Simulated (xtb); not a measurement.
# C3H5NO (SMILES [H]/N=C/CC=O) at GFN1-xTB

Aim: the vertical ionisation energy of C3H5NO at GFN1-xTB, from 2 runs. 

Program for the calculation: xtb 6.7.1 later snapshot.

## (1) The molecule

C3H5NO has 10 atoms, charge 0, and is taken as a singlet. As SMILES, `[H]/N=C/CC=O`. The shape is that of a GFN2-xTB optimisation. This is one conformer, not always the lowest.

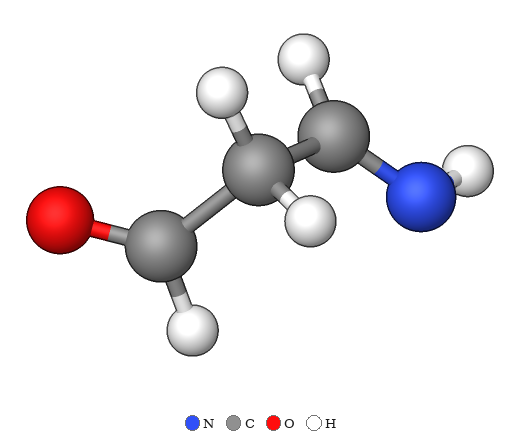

The structure, seen from a chosen angle (nitrogen blue, carbon grey, oxygen red, hydrogen white).

## (2) The charge distribution at GFN1-xTB

Input file detailed.inp:

```
$cube
   step=0.4
$write
   density=true
$end
```

Input file mol.xyz:

```xyz
10

N     -0.913950     0.781940     1.400360
C     -0.907610     0.061350     0.376440
C      0.331090    -0.700710     0.011220
C      1.138710     0.152840    -0.937880
O      1.344210    -0.104460    -2.087170
H     -1.774980     1.289820     1.586440
H     -1.740710    -0.052850    -0.329320
H      0.078380    -1.646650    -0.467370
H      0.924520    -0.857140     0.912660
H      1.520340     1.075860    -0.465400
```

Command:

```bash
$ xtb mol.xyz -I detailed.inp --gfn 1 --sp -P 1 > xtb.out
```

The log of the run:

```text
* xtb version 6.7.1
[...]
          :  # basis functions                  30          :
[...]
          :  # electrons                        28          :
[...]
          :  Hamiltonian                  GFN1-xTB          :
[...]
          :  net charge                          0          :
          :  unpaired electrons                  0          :
[...]
   *** convergence criteria satisfied after 11 iterations ***
[...]
         ::                     SUMMARY                     ::
         :::::::::::::::::::::::::::::::::::::::::::::::::::::
         :: total energy             -16.876059174489 Eh    ::
         :: gradient norm              0.016301158082 Eh/a0 ::
         :: HOMO-LUMO gap              3.709936979032 eV    ::
         ::.................................................::
         :: SCC energy               -17.073229740087 Eh    ::
         :: -> electrostatic           0.062367771010 Eh    ::
         :: repulsion energy           0.200096423487 Eh    ::
         :: dispersion energy         -0.002925857889 Eh    ::
         :: halogen bond corr.         0.000000000000 Eh    ::
         :: add. restraining           0.000000000000 Eh    ::
         :: total charge              -0.000000000000 e     ::
         :::::::::::::::::::::::::::::::::::::::::::::::::::::
[...]
        14        2.0000           -0.4400949             -11.9756 (HOMO)
        15                         -0.3037573              -8.2657 (LUMO)
[...]
     #   Z sym  total        # sym  WBO       # sym  WBO       # sym  WBO
 ---------------------------------------------------------------------------
     1   7      3.013 --     2      1.957     6      0.946
     2   6      3.968 --     1      1.957     3      0.993     7      0.958
     3   6      3.996 --     2      0.993     4      0.972     8      0.970
                             9      0.953
     4   6      3.846 --     5      1.865     3      0.972    10      0.942
     5   8      2.032 --     4      1.865
     6   1      0.976 --     1      0.946
     7   1      0.999 --     2      0.958
     8   1      1.006 --     3      0.970
     9   1      1.010 --     3      0.953
    10   1      1.012 --     4      0.942
 ---------------------------------------------------------------------------
[...]
          | TOTAL ENERGY              -16.876059174489 Eh   |
          | GRADIENT NORM               0.016301158082 Eh/α |
          | HOMO-LUMO GAP               3.709936979032 eV   |
           -------------------------------------------------
[...]
```

Standard error:

```text
normal termination of xtb
```

It took 0.57 s on 1 thread of Arm Neoverse V1, shared host.

Atomic charges (e):

```csv
atom,Mulliken
N1,-0.412
C2,+0.190
C3,-0.102
C4,+0.403
O5,-0.460
H6,+0.210
H7,+0.022
H8,+0.061
H9,+0.065
H10,+0.023
```

## (3) The doublet cation at the same level

Input file .CHRG:

```
1
```

Input file .UHF:

```
1
```

Input file input.inp:

```
$cube
   step=0.4
$write
   density=true
   spin density=true
$end
```

Input file mol.xyz:

```xyz
10

N     -0.91395000     0.78194000     1.40036000
C     -0.90761000     0.06135000     0.37644000
C      0.33109000    -0.70071000     0.01122000
C      1.13871000     0.15284000    -0.93788000
O      1.34421000    -0.10446000    -2.08717000
H     -1.77498000     1.28982000     1.58644000
H     -1.74071000    -0.05285000    -0.32932000
H      0.07838000    -1.64665000    -0.46737000
H      0.92452000    -0.85714000     0.91266000
H      1.52034000     1.07586000    -0.46540000
```

Command:

```bash
$ xtb mol.xyz --gfn 1 --input input.inp | tee run.log
```

The log of the run:

```text
* xtb version 6.7.1
[...]
          :  # basis functions                  30          :
[...]
          :  # electrons                        27          :
[...]
          :  Hamiltonian                  GFN1-xTB          :
[...]
          :  net charge                          1          :
          :  unpaired electrons                  1          :
[...]
   *** convergence criteria satisfied after 15 iterations ***
[...]
         ::                     SUMMARY                     ::
         :::::::::::::::::::::::::::::::::::::::::::::::::::::
         :: total energy             -16.309242892861 Eh    ::
         :: gradient norm              0.069070562857 Eh/a0 ::
         :: HOMO-LUMO gap              3.845824466720 eV    ::
         ::.................................................::
         :: SCC energy               -16.506413458459 Eh    ::
         :: -> electrostatic           0.165647854361 Eh    ::
         :: repulsion energy           0.200096423487 Eh    ::
         :: dispersion energy         -0.002925857889 Eh    ::
         :: halogen bond corr.         0.000000000000 Eh    ::
         :: add. restraining           0.000000000000 Eh    ::
         :: total charge               1.000000000000 e     ::
         :::::::::::::::::::::::::::::::::::::::::::::::::::::
[...]
        14        1.0176           -0.6894813             -18.7617 (HOMO)
        15                         -0.5481498             -14.9159 (LUMO)
[...]
     #   Z sym  total        # sym  WBO       # sym  WBO       # sym  WBO
 ---------------------------------------------------------------------------
     1   7      3.227 --     2      1.988     6      0.857     5      0.140
     2   6      3.934 --     1      1.988     3      0.971     7      0.875
     3   6      3.933 --     2      0.971     8      0.949     9      0.937
                             4      0.891
     4   6      3.814 --     5      1.944     3      0.891    10      0.862
     5   8      2.277 --     4      1.944     1      0.140
     6   1      0.910 --     1      0.857
     7   1      0.966 --     2      0.875
     8   1      0.986 --     3      0.949
     9   1      0.989 --     3      0.937
    10   1      0.976 --     4      0.862
 ---------------------------------------------------------------------------
[...]
          | TOTAL ENERGY              -16.309242892861 Eh   |
          | GRADIENT NORM               0.069070562857 Eh/α |
          | HOMO-LUMO GAP               3.845824466720 eV   |
           -------------------------------------------------
[...]
```

Standard error:

```text
normal termination of xtb
```

It took 0.69 s on 1 thread of Arm Neoverse V1, shared host.

Atomic charges (e):

```csv
atom,Mulliken
N1,-0.192
C2,+0.221
C3,-0.046
C4,+0.439
O5,-0.278
H6,+0.312
H7,+0.147
H8,+0.131
H9,+0.128
H10,+0.138
```

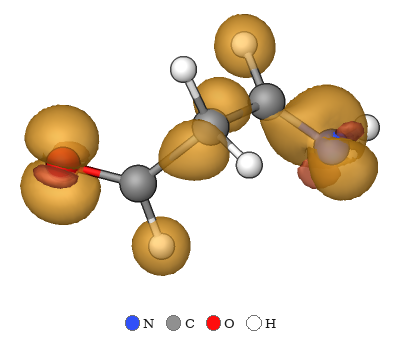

Spin density, surfaces at ±0.03 e/Å³.

## (4) Outcome

Level: GFN1-xTB.

```
                                          quantity         value
                      singlet C3H5NO: total energy  -16.87606 Eh
                     singlet C3H5NO: dipole moment        3.12 D
                       singlet C3H5NO: HOMO energy     -11.98 eV
                       singlet C3H5NO: LUMO energy      -8.27 eV
                     singlet C3H5NO: HOMO–LUMO gap       3.71 eV
                 singlet C3H5NO: dispersion energy  -7.68 kJ/mol
                      doublet cation: total energy  -16.30924 Eh
       doublet cation: HOMO energy (partly filled)     -18.76 eV
                       doublet cation: LUMO energy     -14.92 eV
                 doublet cation: dispersion energy  -7.68 kJ/mol
vertical ionisation energy (to the doublet cation)     15.424 eV
```

In words: Removing an electron at fixed nuclei costs 15.42 eV (356 kcal/mol). xTB total energies overstate such differences by several eV unless an empirical shift is taken off; none is applied here. Mulliken charges (singlet C3H5NO) run from -0.46 on O5 to +0.40 on C4.
